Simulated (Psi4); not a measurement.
Run report: CF, excited-state calculation (part 1 of 2)

CF, multiplicity 2, computed with TDHF/cc-pVTZ, UHF (Psi4 1.11).

The geometry comes from this level: GFN2-xTB.

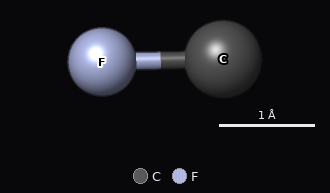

Figure 1. The input geometry (ball-and-stick view, seen at a tilt). Bond lengths as drawn: C–F 1.27 Å.

**The input (input.inp)**
```python
memory 1600 MB

molecule mol {
  0 2
  C      0.000000     0.000000     0.000000
  F      0.000000     0.000000     1.274400
  units angstrom
  no_reorient
  no_com
}

set {
  basis cc-pVTZ
  reference uhf
  scf_type df
  save_jk true
  df_basis_scf cc-pvtz-jkfit
  ints_tolerance 1e-14
}

from psi4.driver.procrouting.response.scf_response import tdscf_excitations
E, wfn = energy('hf', return_wfn=True)
states = tdscf_excitations(wfn, states=8, tda=False)
print_variables()
```

Hardware: 1 thread of AMD EPYC (Zen 3), 24 GiB of memory available, shared host.

Launched with:
```bash
psi4 -i input.inp -o input.out -n 1
```

**What the program printed**
```
Psi4 1.11 release

   => Loading Basis Set <=

    Name: CC-PVTZ
    Role: ORBITAL
    Keyword: BASIS

         ---------------------------------------------------------
                                   SCF
                              UHF Reference
                        1 Threads,   1525 MiB Core
         ---------------------------------------------------------

  ==> Geometry <==

    Molecular point group: c2v
    Full point group: C_inf_v

    Geometry (in Angstrom), charge = 0, multiplicity = 2:

       Center              X                  Y                   Z               Mass
    ------------   -----------------  -----------------  -----------------  -----------------
         C            0.000000000000     0.000000000000     0.000000000000    12.000000000000
         F            0.000000000000     0.000000000000     1.274400000000    18.998403162730

  Running in c2v symmetry.

  Rotational constants: A = ************  B =      0.54635  C =      0.54635 [cm^-1]
  Rotational constants: A = ************  B =  16379.04493  C =  16379.04493 [MHz]
  Nuclear repulsion =   22.422763163983053

  Charge       = 0
  Multiplicity = 2
  Electrons    = 15
  Nalpha       = 8
  Nbeta        = 7

  ==> Algorithm <==

  SCF Algorithm Type is DF.
  DIIS enabled.
  MOM disabled.
  Fractional occupation disabled.
  Guess Type is SAD.
  Energy threshold   = 1.00e-06
  Density threshold  = 1.00e-06
  Integral threshold = 1.00e-14

  ==> Primary Basis <==

  Basis Set: CC-PVTZ
    Blend: CC-PVTZ
    Number of shells: 20
    Number of basis functions: 60
    Number of Cartesian functions: 70
    Spherical Harmonics?: true
    Max angular momentum: 3

   => Loading Basis Set <=

    Name: CC-PVTZ-JKFIT
    Role: JKFIT
    Keyword: DF_BASIS_SCF

  ==> Integral Setup <==

  DFHelper Memory: AOs need 0.005 GiB; user supplied 1.118 GiB.
  SCF_SUBTYPE=INCORE selected. In-core MEM_DF algorithm will be used.
  Using in-core AOs.

  ==> MemDFJK: Density-Fitted J/K Matrices <==

    J tasked:                   Yes
    K tasked:                   Yes
    wK tasked:                   No
    Memory [MiB]:              1144
    Algorithm:                 Core
    Schwarz Cutoff:           1E-14
    Mask sparsity (%):       0.0000
    Fitting Condition:        1E-10

   => Auxiliary Basis Set <=

  Basis Set: CC-PVTZ-JKFIT
    Blend: CC-PVTZ-JKFIT
    Number of shells: 50
    Number of basis functions: 158
    Number of Cartesian functions: 192
    Spherical Harmonics?: true
    Max angular momentum: 4

  Minimum eigenvalue in the overlap matrix is 6.1975793082E-03.
  Reciprocal condition number of the overlap matrix is 1.6466528077E-03.
    Using symmetric orthogonalization.

  ==> Pre-Iterations <==

  SCF Guess: Superposition of Atomic Densities via on-the-fly atomic UHF (no occupation information).

   -------------------------
    Irrep   Nso     Nmo
   -------------------------
     A1        26      26
     A2         6       6
     B1        14      14
     B2        14      14
   -------------------------
    Total      60      60
   -------------------------

  ==> Iterations <==

                           Total Energy        Delta E     RMS |[F,P]|

   @DF-UHF iter SAD:  -136.48615502462951   -1.36486e+02   0.00000e+00
   @DF-UHF iter   1:  -137.19804027661030   -7.11885e-01   6.52926e-03 ADIIS/DIIS
   @DF-UHF iter   2:  -137.22072822843657   -2.26880e-02   2.40998e-03 ADIIS/DIIS
   @DF-UHF iter   3:  -137.22369420680920   -2.96598e-03   1.12159e-03 ADIIS/DIIS
   @DF-UHF iter   4:  -137.22455855738724   -8.64351e-04   3.85371e-04 ADIIS/DIIS
   @DF-UHF iter   5:  -137.22474211060629   -1.83553e-04   1.24044e-04 ADIIS/DIIS
   @DF-UHF iter   6:  -137.22477052252060   -2.84119e-05   3.76676e-05 DIIS
   @DF-UHF iter   7:  -137.22477282640313   -2.30388e-06   1.07754e-05 DIIS
   @DF-UHF iter   8:  -137.22477303145394   -2.05051e-07   4.06556e-06 DIIS
   @DF-UHF iter   9:  -137.22477306853278   -3.70788e-08   1.10526e-06 DIIS
   @DF-UHF iter  10:  -137.22477307105012   -2.51734e-09   2.99002e-07 DIIS
  Energy and wave function converged.

  ==> Post-Iterations <==

   @Spin Contamination Metric:   1.194475069E-02
   @S^2 Expected:                7.500000000E-01
   @S^2 Observed:                7.619447507E-01
   @S   Expected:                5.000000000E-01
   @S   Observed:                5.000000000E-01

    Orbital Energies [Eh]
    ---------------------

    Alpha Occupied:

       1A1   -26.390207     2A1   -11.383116     3A1    -1.725826
       4A1    -0.941632     1B1    -0.800490     1B2    -0.744829
       5A1    -0.599580     2B1    -0.398201

    Alpha Virtual:

       2B2     0.071168     6A1     0.263920     3B1     0.406140
       7A1     0.457147     3B2     0.461478     8A1     0.612811
       1A2     0.812094     9A1     0.813591    10A1     0.824896
       4B1     0.935521     4B2     0.954741     5B1     1.028904
       5B2     1.033561    11A1     1.338414    12A1     1.727975
       2A2     2.164047    13A1     2.164153     6B1     2.200239
       6B2     2.242417     7B2     2.466834     7B1     2.468898
      14A1     2.498704    15A1     2.768284     8B1     2.916298
       8B2     2.916301    16A1     3.094499     3A2     3.094500
       4A2     3.235020    17A1     3.235255     9B1     3.328613
       9B2     3.335704    18A1     3.580289    19A1     3.737904
      10B2     3.751880    10B1     3.758528    20A1     4.971561
      11B1     5.238828    11B2     5.245263    21A1     7.227877
      12B2     7.318095    12B1     7.318095     5A2     7.438409
      22A1     7.438456    13B2     7.763494    13B1     7.769861
      23A1     8.080250     6A2     8.855848    24A1     8.855855
      14B2     9.354374    14B1     9.355683    25A1     9.753730
      26A1    11.715636

    Beta Occupied:

       1A1   -26.383941     2A1   -11.358017     3A1    -1.708050
       4A1    -0.899375     1B2    -0.743015     1B1    -0.729048
       5A1    -0.525820

    Beta Virtual:

       2B2     0.090623     2B1     0.141210     6A1     0.273785
       3B2     0.476004     7A1     0.481481     3B1     0.519198
       8A1     0.640261     9A1     0.831672     1A2     0.863808
      10A1     0.868048     4B2     0.955901     4B1     0.974977
       5B2     1.034114     5B1     1.057666    11A1     1.350552
      12A1     1.731283     2A2     2.172600    13A1     2.172656
       6B2     2.254278     6B1     2.300739     7B2     2.471866
       7B1     2.504732    14A1     2.516583    15A1     2.785545
       8B2     2.960515     8B1     2.960568     3A2     3.124780
      16A1     3.124930     4A2     3.300338    17A1     3.301115
       9B2     3.341121     9B1     3.389296    18A1     3.599127
      19A1     3.748941    10B2     3.754663    10B1     3.785223
      20A1     4.985632    11B2     5.246864    11B1     5.262295
      21A1     7.238171    12B2     7.323387    12B1     7.323388
       5A2     7.442015    22A1     7.442163    13B2     7.763748
      13B1     7.777528    23A1     8.085346    24A1     8.868868
       6A2     8.868881    14B2     9.354625    14B1     9.368099
      25A1     9.758005    26A1    11.723085

    Final Occupation by Irrep:
             A1    A2    B1    B2
    DOCC [     5,    0,    1,    1 ]
    SOCC [     0,    0,    1,    0 ]
    NA   [     5,    0,    2,    1 ]
    NB   [     5,    0,    1,    1 ]

  @DF-UHF Final Energy:  -137.22477307105012

   => Energetics <=

    Nuclear Repulsion Energy =             22.4227631639830527
    One-Electron Energy =                -233.9639284162764454
    Two-Electron Energy =                  74.3163921812432591
    Total Energy =                       -137.2247730710501230

  UHF NO Occupations:
  HONO-2 :    1 B1 1.9993058
  HONO-1 :    5 A1 1.9948908
  HONO-0 :    2 B1 1.0000000
  LUNO+0 :    6 A1 0.0051092
  LUNO+1 :    3 B1 0.0006942
  LUNO+2 :    2 B2 0.0001028
  LUNO+3 :    7 A1 0.0000611

Computation Completed

Properties will be evaluated at   0.000000,   0.000000,   0.000000 [a0]

Properties computed using the SCF density matrix

 Multipole Moments:

 ------------------------------------------------------------------------------------
     Multipole            Electronic (a.u.)      Nuclear  (a.u.)        Total (a.u.)
 ------------------------------------------------------------------------------------

 L = 1.  Multiply by 2.5417464519 to convert [e a0] to [Debye]
 Dipole X            :          0.0000000            0.0000000            0.0000000
 Dipole Y            :          0.0000000            0.0000000            0.0000000
 Dipole Z            :        -21.5129202           21.6744028            0.1614826
 Magnitude           :                                                    0.1614826

 ------------------------------------------------------------------------------------

	total time  =          1 seconds =       0.02 minutes

******************************************************************************************
**********                               WARNING                                **********
**********       The names of excited state variables changed between 1.5       **********
**********     and 1.6. For a quick solution, remove the symmetry specifier     **********
**********   from the variable name. For full details, see 'Notes on Psivars'   **********
**********                        in the documentation.                         **********
******************************************************************************************

         ---------------------------------------------------------
                         TDSCF excitation energies
         ---------------------------------------------------------

  ==> Options <==

     Residual threshold  : 1.0000e-04
     Initial guess       : denominators
     Reference           : UHF
     Solver type         : RPA (Hamiltonian)

  ==> Requested Excitations <==

      2 singlet states with A1 symmetry
      2 singlet states with A2 symmetry
      2 singlet states with B1 symmetry
      2 singlet states with B2 symmetry

  ==> Seeking the lowest 2 singlet states with A1 symmetry

                        Generalized Hamiltonian Solver

  ==> Options <==

    Max number of iterations        = 60
    Eigenvector tolerance           = 1.0000e-04
    Max number of expansion vectors = 400

  => Iterations <=
                              Max[D[value]]     Max[|R|]   # vectors
  HamiltonianSolver iter   1:   3.29154e-01  3.10661e-01      8
  HamiltonianSolver iter   2:   1.66200e-02  6.44079e-02     12
  HamiltonianSolver iter   3:   4.63739e-04  1.36001e-02     16
  HamiltonianSolver iter   4:   2.06113e-05  3.86824e-03     20
  HamiltonianSolver iter   5:   1.05671e-06  5.81567e-04     24
  HamiltonianSolver iter   6:   1.82227e-08  6.69449e-05     28      Converged

  ==> Seeking the lowest 2 singlet states with A2 symmetry

                        Generalized Hamiltonian Solver

  ==> Options <==

    Max number of iterations        = 60
    Eigenvector tolerance           = 1.0000e-04
    Max number of expansion vectors = 400
```

The Psi4 run behind this (2 atoms in its input) took 2.9 s of wall time on one thread of AMD EPYC 7B13 (Zen 3). The machine was shared with other jobs, which can slow a run.
